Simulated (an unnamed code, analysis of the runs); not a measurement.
# Scatterers in a Ir chain started as a strip of triangles, part 5 of 6

Wanted: T(E), conductance and thermopower of the chain with each of a few defects.

unnamed code; DFT PBE, plane waves, PAW; relaxation of a chain's period (the session's first sound run).

So far, conductance of the junction (G₀): step 5 (transmission, 18 atoms, defect one Ir replaced by Os) 1.98. Also conductance of the lead as this run defines it (G₀): step 3 (the perfect wire) 7.98.

### Step 7. Transmission, 20 atoms, defect abrupt collinear domain wall

This step: DFT PBE, plane waves, PAW; transmission of a junction in a chain (unnamed code).

System of this step: Ir chain started as a strip of triangles, abrupt collinear domain wall. The cell holds 20 atoms: 20 Ir. Its edges and angles: a = 9.000 Å, b = 7.500 Å, c = 24.377 Å, α = 90.0°, β = 90.0°, γ = 90.0°. Vacuum lies along a and b. The structure's axis is c.

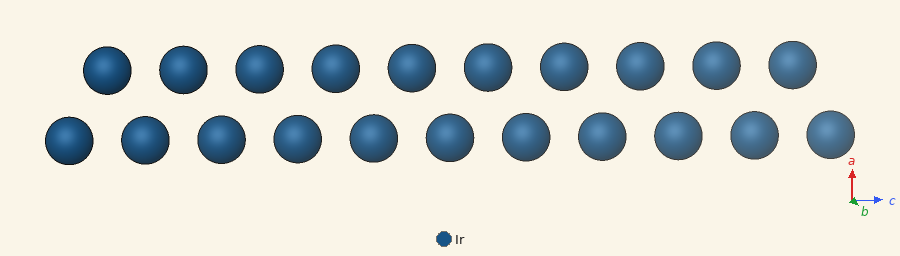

The cell of this step (iridium blue). Some periodic images of atoms are drawn too.

The transmission is computed for this geometry in the same way.

input.yaml reads:

```yaml
crystal:
  lattice:
    - [9.0, 0.0, 0.0]
    - [0.0, 7.5, 0.0]
    - [0.0, 0.0, 24.377243418]
  atoms:
    - { symbol: Ir, position: [0.375548242, 0.5, 0.0], spin: 0.5 }
    - { symbol: Ir, position: [0.624451758, 0.5, 0.05], spin: 0.5 }
    - { symbol: Ir, position: [0.375548242, 0.5, 0.1], spin: 0.5 }
    - { symbol: Ir, position: [0.624451758, 0.5, 0.15], spin: 0.5 }
    - { symbol: Ir, position: [0.375548242, 0.5, 0.2], spin: 0.5 }
    - { symbol: Ir, position: [0.624451758, 0.5, 0.25], spin: 0.5 }
    - { symbol: Ir, position: [0.375548242, 0.5, 0.3], spin: 0.5 }
    - { symbol: Ir, position: [0.624451758, 0.5, 0.35], spin: 0.5 }
    - { symbol: Ir, position: [0.375548242, 0.5, 0.4], spin: 0.5 }
    - { symbol: Ir, position: [0.624451758, 0.5, 0.45], spin: 0.5 }
    - { symbol: Ir, position: [0.375548242, 0.5, 0.5], spin: -0.5 }
    - { symbol: Ir, position: [0.624451758, 0.5, 0.55], spin: -0.5 }
    - { symbol: Ir, position: [0.375548242, 0.5, 0.6], spin: -0.5 }
    - { symbol: Ir, position: [0.624451758, 0.5, 0.65], spin: -0.5 }
    - { symbol: Ir, position: [0.375548242, 0.5, 0.7], spin: -0.5 }
    - { symbol: Ir, position: [0.624451758, 0.5, 0.75], spin: -0.5 }
    - { symbol: Ir, position: [0.375548242, 0.5, 0.8], spin: -0.5 }
    - { symbol: Ir, position: [0.624451758, 0.5, 0.85], spin: -0.5 }
    - { symbol: Ir, position: [0.375548242, 0.5, 0.9], spin: -0.5 }
    - { symbol: Ir, position: [0.624451758, 0.5, 0.95], spin: -0.5 }
magnetization:
  spin_polarized: true
kpoints:
  mp_grid: { grid: [1, 1, 5] }
scf:
  occupations: { method: fermi_dirac, width: 0.05 }
hamiltonian:
  xc: pbe
output:
  transmission:
    e_range: [-2, 2]
    de: 0.035
    kmesh: [1, 1]
    reduced_basis: true
    leads: [[2, 4], [12, 14]]
  write_potential: true
  write_density: true
  volumetric_format: npy
```

Run with:

```sh
$ dft run input.yaml --threads 4 --pin off --max-ram 8192MiB --backend cpu --events-out ev --progress --plain --runs-dir out
```

Numbers of over 12 decimals in the logs are rounded to 6 here.

Output:

```text
[...]
Crystal: 20 atoms, lattice volume = 1645.464 Å³
Basis set: ecut = 420 eV, 32199 PW (Γ)
Bands: 210, of which v1, the nominal top of the filled ones, is band 170 counted from 1 (169 counted from 0)
Symmetry: 4 space group operations
[...]
k-points: 3 of 5
[...]
Starting moments: Σ|m| = 10 μB on 20 of 20 sites
Starting magnetic order: antiferromagnet; a translation exchanges its spin sublattices: spin-degenerate at every k-point
[...]
SCF iter   1: F=—  HF=-238642.381618 eV  |F-HF|=—  |Δ(HF+E_count)|=         —  Δρ=1.30e-2 (↑1.30e-2 ↓1.30e-2)  dr2=1.72e1  dr2_m=2.70e-1  M=0.000 μB ∫|m|=6.844 μB  β_m=0.30  ethr=3.10e-3  ⟨swp⟩=6.3  Hψ=2257  notcnv=0  defer=12
[...]
SCF iter  25: F=-238647.031600 eV  HF=-238647.031600 eV  |F-HF|=1.22e-9  |Δ(HF+E_count)|=   7.44e-8  Δρ=3.99e-7 (↑3.99e-7 ↓3.99e-7)  dr2=3.23e-9  dr2_m=1.49e-9  M=0.000 μB ∫|m|=12.212 μB  ethr=1.51e-11  ⟨swp⟩=36.3  Hψ=2370  notcnv=0
SCF 1 converged in 25 iterations: F = -238647.031600 eV  dr2 = 3.23e-9
[...]
transmission: 36 of 216 steps passed
transmission: 54 of 216 steps passed
[...]
transmission: 216 of 216 steps passed
[...]
the translation (0, 0, 0.5) carries every atom to within crystal.symmetry.tolerance of an atom of its element with the starting moment reversed, but both spin channels are solved: the run starts from a saved state that isn't shown to keep it, or this solve from the single point that its walk made first
[...]
SCF iter   4: F=—  HF=-238647.033652 eV  |F-HF|=—  |Δ(HF+E_count)|=   1.57e-2  Δρ=3.11e-4 (↑2.93e-4 ↓3.11e-4)  dr2=1.50e-2  dr2_m=2.71e-4  M=4.595 μB ∫|m|=11.772 μB  ethr=2.94e-7  ⟨swp⟩=1.0  Hψ=3646  notcnv=0
this SCF's setup event announced max_iter 4: a cap that the engine derives, which gives way to 175 iterations because this look along open shells stands lower than the state that it set out from. From here on the SCF can send more iterations than it announced.
SCF iter   5: F=—  HF=-238647.035500 eV  |F-HF|=—  |Δ(HF+E_count)|=   1.85e-3  Δρ=3.70e-4 (↑3.70e-4 ↓3.33e-4)  dr2=7.62e-2  dr2_m=3.49e-4  M=5.338 μB ∫|m|=11.907 μB  ethr=2.94e-7  ⟨swp⟩=1.0  Hψ=3581  notcnv=0
[...]
SCF iter  15: F=-238647.041748 eV  HF=-238647.041748 eV  |F-HF|=2.76e-9  |Δ(HF+E_count)|=  5.82e-11  Δρ=7.04e-7 (↑7.04e-7 ↓6.09e-7)  dr2=6.95e-9  dr2_m=5.99e-9  M=7.969 μB ∫|m|=12.102 μB  ethr=2.05e-12  ⟨swp⟩=1.0  Hψ=4177  notcnv=0
SCF 2 converged in 15 iterations: F = -238647.041748 eV  dr2 = 6.95e-9
[...]
the search or the solves at the SCF's close seem to have found levels that the self-consistency loop had missed (the run counts 2). By its estimate they hold under 1e-12 electrons; where the run keeps them, the occupations were computed again with them
[...]
SCF converged after 25 iterations
Magnetization: 0.0000 μB (170.0000 up, 170.0000 down)
Absolute magnetization: 12.2119 μB (∫|ρ↑−ρ↓|, with the PAW one-centre terms)
[...]
Per-site moments (μB) at R_I (Å): [(0.208867, 1.005561), (0.454130, 1.005561), (0.547057, 1.005561), (0.559432, 1.005561), (0.534240, 1.005561), (0.534240, 1.005561), (0.559432, 1.005561), (0.547057, 1.005561), (0.454130, 1.005561), (0.208867, 1.005561), (-0.208867, 1.005561), (-0.454130, 1.005561), (-0.547057, 1.005561), (-0.559432, 1.005561), (-0.534240, 1.005561), (-0.534240, 1.005561), (-0.559432, 1.005561), (-0.547057, 1.005561), (-0.454130, 1.005561), (-0.208867, 1.005561)]
Free energy (F): -238647.031600 eV
[...]
Internal energy: -238646.563873 eV  (E = F + TS)
E sigma→0 (E₀):  -238646.797737 eV
Entropy (-TS):   -0.467727 eV (-23.386 meV/atom)
Fermi energy:    -0.190198 eV
[...]
--- Band table (eV; the first three rows and the last of 6) ---
  k-point 0 ↑: bands = [... 166 lower, -0.3663, -0.2660, -0.2659, -0.1839, -0.1832, -0.1202, -0.1183, -0.1043, ... 36 higher]
  k-point 1 ↑: bands = [... 166 lower, -0.3602, -0.3440, -0.2424, -0.1767, -0.1712, -0.1605, -0.1376, -0.0654, ... 36 higher]
  k-point 2 ↑: bands = [... 166 lower, -0.2943, -0.2340, -0.2216, -0.1986, -0.1688, -0.1665, -0.1172, -0.0173, ... 36 higher]
  k-point 2 ↓: bands = [... 166 lower, -0.2943, -0.2340, -0.2216, -0.1986, -0.1688, -0.1665, -0.1172, -0.0173, ... 36 higher]
--- Transmission ---
  basis      : 595 plane waves across, 18 finite elements along
  points     : 1, standing for a mesh of 1 x 1
[...]
filled         : 0.9 meV under the level at which it is neutral
    channels       : 7.000000e0 up, 8.000000e0 down
[...]
filled         : 0.9 meV under the level at which it is neutral
    channels       : 8.000000e0 up, 7.000000e0 down
[...]
junction   : crystal 0 to crystal 1, 5.48 to 15.24 Å
    transmission   : 6.696757e0 up, 6.700524e0 down
[...]
conductance    : 7.6181e14 S/m² at 300 K (7.6752e14 on every other energy)
[...]
resistance     : 1.9219e-4 Ω µm² beyond half of each lead's own
```

Elapsed: 17 min, on 4 threads of Intel Xeon 6975P-C (Granite Rapids), shared host; peak memory 7 GiB.

Numbers from this step:

```yaml
energy_at_zero_smearing: -238646.7977 eV
absolute_moment: 12.21 μB
transmission_at_the_energy_nearest_the_fermi_level_spin_up: 6.697
transmission_at_the_energy_nearest_the_fermi_level_spin_down: 6.701
channels_at_the_energy_nearest_the_fermi_level_spin_down: 8
step_of_the_lead_s_hamiltonian: 50.5 meV
conductance_of_the_junction: 6.637 G₀
```

Transmission against energy, zero at the Fermi level:

| energy (eV) | spin up | spin down |
| --- | --- | --- |
| -2.0000 | 4.00 | 4.00 |
| -1.7550 | 4.96 | 4.97 |
| -1.5100 | 4.99 | 4.99 |
| -1.2650 | 4.95 | 4.94 |
| -0.9850 | 6.77 | 6.76 |
| -0.7400 | 5.85 | 5.85 |
| -0.4950 | 5.74 | 5.73 |
| -0.2500 | 5.77 | 5.77 |
| -0.0050 | 6.70 | 6.70 |
| 0.2400 | 4.91 | 4.90 |
| 0.4850 | 4.97 | 4.96 |
| 0.7650 | 3.97 | 3.97 |
| 1.0100 | 3.93 | 3.93 |
| 1.2550 | 2.99 | 2.99 |
| 1.5000 | 2.98 | 2.98 |
| 1.7450 | 2.94 | 2.94 |

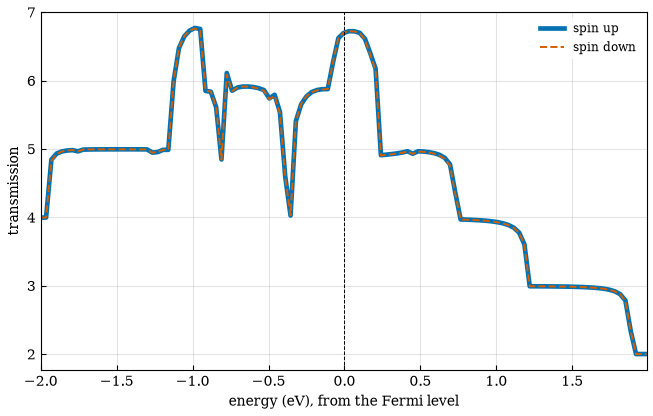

Transmission, plotted against energy.

The open channels of the lead by energy, zero at the Fermi level:

| energy (eV) | spin up | spin down |
| --- | --- | --- |
| -2.0000 | 5 | 4 |
| -1.7550 | 5 | 5 |
| -1.5100 | 7 | 5 |
| -1.2650 | 8 | 5 |
| -0.9850 | 8 | 7 |
| -0.7400 | 6 | 8 |
| -0.4950 | 8 | 8 |
| -0.2500 | 7 | 8 |
| -0.0050 | 7 | 8 |
| 0.2400 | 5 | 7 |
| 0.4850 | 5 | 7 |
| 0.7650 | 4 | 5 |
| 1.0100 | 4 | 5 |
| 1.2550 | 3 | 4 |
| 1.5000 | 3 | 4 |
| 1.7450 | 3 | 3 |

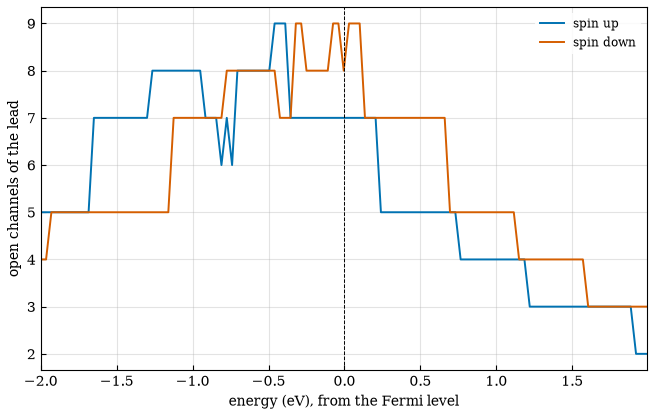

Open channels of the lead, plotted against energy.

Site moment by atom:

| atom | site moment (μB) |
| --- | --- |
| Ir1 | 0.209 |
| Ir2 | 0.454 |
| Ir3 | 0.547 |
| Ir4 | 0.559 |
| Ir5 | 0.534 |
| Ir6 | 0.534 |
| Ir7 | 0.559 |
| Ir8 | 0.547 |
| Ir9 | 0.454 |
| Ir10 | 0.209 |
| Ir11 | -0.209 |
| Ir12 | -0.454 |
| Ir13 | -0.547 |
| Ir14 | -0.559 |
| Ir15 | -0.534 |
| Ir16 | -0.534 |
| Ir17 | -0.559 |
| Ir18 | -0.547 |
| Ir19 | -0.454 |
| Ir20 | -0.209 |

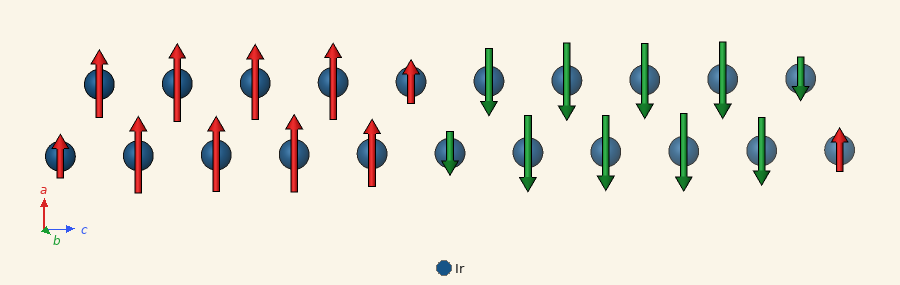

Site moment as arrows, the longest 0.559 μB. Up and down stand for the sign. Arrows give size and sign along the axis of quantisation, drawn up and down the page. Each arrow also spans its atom, so small moments look longer than they are. The two directions have two colours. Some periodic images of atoms are drawn too.

The conductance is 6.64 G₀, with 7 spin-up and 8 spin-down channels open in the lead. The lead's Hamiltonian steps by 50.5 meV, which the program calls too much for a lead.

### Step 8. Landauer integrals, 20 atoms

This step: Landauer integrals over the computed T(E), interpolated linearly between its energies (analysis of the runs above).

Numbers from this step:

* conductance at 300 K, interpolated from T(E): 6.634 G₀
* thermopower at 300 K: -2.699 μV/K
* Lorenz number over L0: 0.9702
* spin polarisation of the transmission: -0.02407 %

T(E) held rigid; rough near sharp steps of T(E). Table of conductance at 300 K by shift of the leads' level:

| shift of the leads' level (eV) | conductance at 300 K (G₀) |
| --- | --- |
| -1.50 | 4.99 |
| -1.25 | 4.99 |
| -1.00 | 6.64 |
| -0.75 | 5.80 |
| -0.50 | 5.75 |
| -0.25 | 5.69 |
| 0.00 | 6.63 |
| 0.25 | 5.27 |
| 0.50 | 4.95 |
| 0.75 | 4.24 |
| 1.00 | 3.93 |
| 1.25 | 3.09 |
| 1.50 | 2.98 |

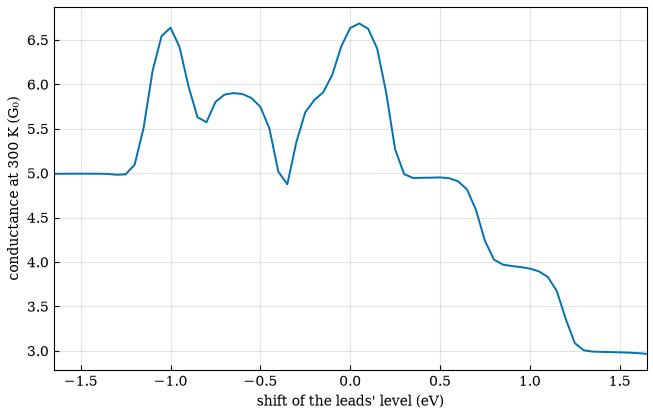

Conductance at 300 K, plotted against shift of the leads' level.

T(E) held rigid; rough near sharp steps of T(E). Table of thermopower at 300 K by shift of the leads' level:

| shift of the leads' level (eV) | thermopower at 300 K (μV/K) |
| --- | --- |
| -1.50 | -0.00139 |
| -1.25 | -1.65 |
| -1.00 | 1.08 |
| -0.75 | -3.66 |
| -0.50 | 4.09 |
| -0.25 | -5.77 |
| 0.00 | -2.70 |
| 0.25 | 12.9 |
| 0.50 | 0.0872 |
| 0.75 | 9.93 |
| 1.00 | 0.908 |
| 1.25 | 7.88 |
| 1.50 | 0.151 |

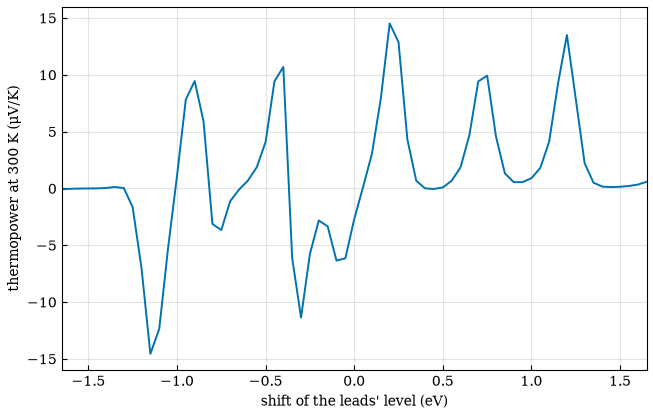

Thermopower at 300 K, plotted against shift of the leads' level.

The two levels move by half the bias each and T(E) is held rigid. The current from the zero-bias T(E) by bias:

| bias (V) | current from the zero-bias T(E) (μA) |
| --- | --- |
| 0.000 | 0 |
| 0.100 | 51.2 |
| 0.200 | 101 |
| 0.300 | 150 |
| 0.400 | 196 |
| 0.500 | 240 |
| 0.600 | 282 |
| 0.700 | 321 |
| 0.800 | 359 |
| 0.900 | 398 |
| 1.000 | 439 |
| 1.100 | 481 |
| 1.200 | 523 |
| 1.300 | 564 |
| 1.400 | 606 |
| 1.500 | 645 |
| 1.600 | 683 |
| 1.700 | 720 |
| 1.800 | 758 |
| 1.900 | 797 |
| 2.000 | 838 |

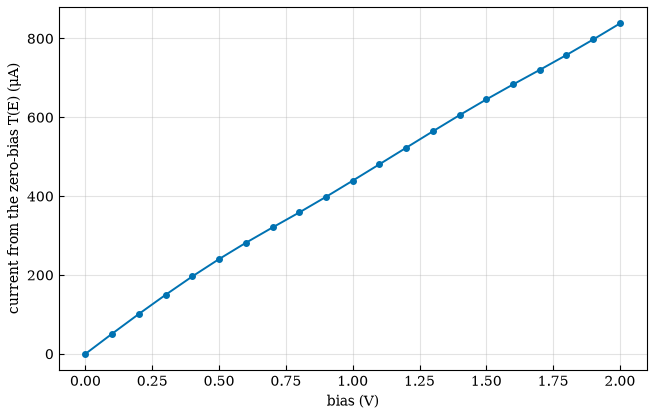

Current from the zero-bias T(E) against bias.

The thermopower is -2.70 μV/K. The Lorenz ratio is 0.97, where the Wiedemann-Franz law gives 1. Moving the level by up to 0.1 eV either way gives -6.3 to 3.1 μV/K.

[end of part 5 of 6]

[Logs are printed without paths, hosts, clocks, repeated set-up lines and the standing remarks that a program may print on its own settings, such as how far it seeks lower states.]

[Hosts, paths, dates, database ids (printed as entryN), source tags and the programs' standing remarks are cut or masked in the printed files.]
